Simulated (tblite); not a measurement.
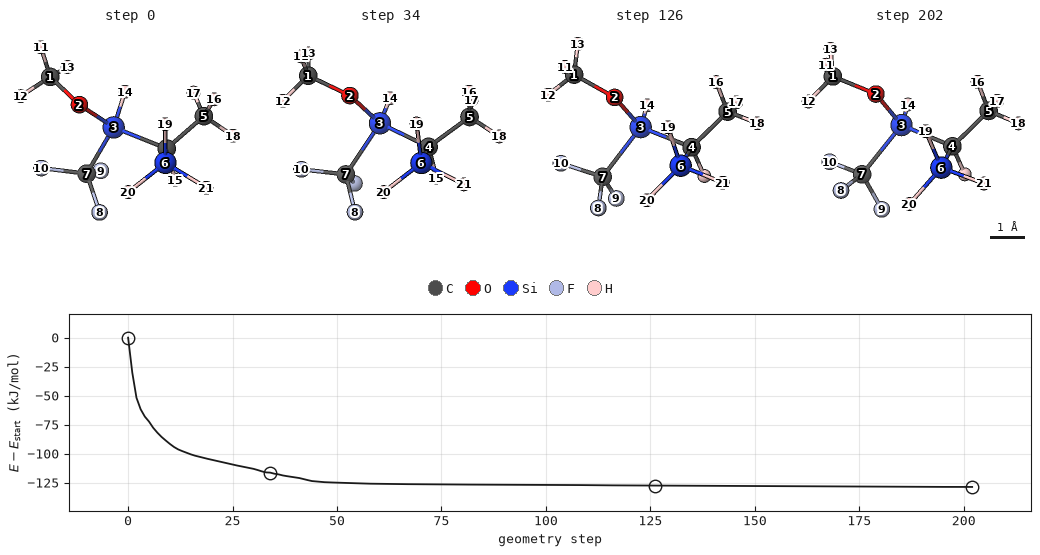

Frames of a relaxation of C$_{4}$H$_{11}$F$_{3}$OSi$_{2}$, marked on the history of the run. A ball-and-stick model, seen at a tilt.

All numbers below come from tblite 0.8.0, GFN2-xTB geometry optimisation, gas phase. 

What happens along the run?

The largest move after the best rigid fit is that of F8, 1.47 Å. By element the largest moves are F 1.47 Å, H 0.97 Å, O 0.75 Å, Si 0.46 Å, C 0.27 Å. Some distances before and after: Si3–C7 1.870 → 1.955 Å, O2–Si3 1.682 → 1.612 Å, C4–Si6 1.855 → 1.922 Å, Si3–C4 1.854 → 1.886 Å. Bond angles that change, for instance: C1–O2–Si3 106.3° → 131.9°, C4–Si3–H14 106.8° → 117.2°, O2–Si3–C4 115.2° → 106.4°. Among other motions, groups turn about Si3–C7 by about 50°, C1–O2 by about 50°, C4–C5 by about 45°. After 202 geometry steps the energy has fallen by 128.6 kJ/mol. From step 0 to 34: H13 moves most (0.74 Å), energy −116.3 kJ/mol. From step 34 to 126: F8 moves most (0.63 Å), energy −11.1 kJ/mol. From step 126 to 202: F8 moves most (0.77 Å), energy −1.20 kJ/mol.

Cost: the GFN2-xTB geometry optimisation behind this (21 atoms in its input) took 8 s of wall time on one thread of AMD EPYC 7571, with a peak memory of 0.18 GiB. The host was shared, so the time is rough.
